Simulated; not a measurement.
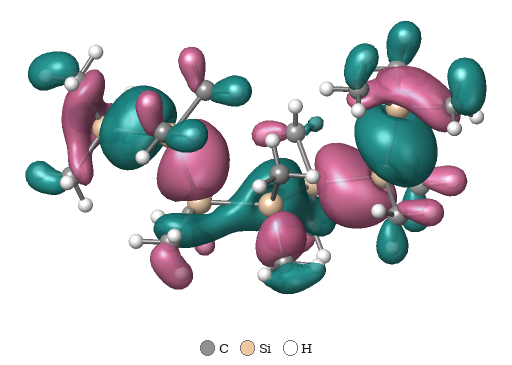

C₁₆H₄₈Si₇. The HOMO−1 at ±0.05 Å⁻³ᐟ² (teal and pink are the two phases), seen across its widest extent.

Geometry: PBE-D4/def2-SVP.

Method: RKS PBE0-D4/def2-SVP.

C₁₆H₄₈Si₇, 71 atoms.

**Describe this orbital and give its energy.**

Its weight (Hirshfeld) is mainly on Si5 (about 15 %), Si17 (about 15 %), Si8 (about 10 %), Si2 (about 10 %), Si20 (about 10 %) and Si14 (about 10 %). Its energy is −6.58 eV.

Time and hardware: the PBE0-D4/def2-SVP single point behind this took 11 s of wall time on one NVIDIA H100 GPU, with 2 threads of AMD EPYC 7R13. Shared host and GPU; development build.
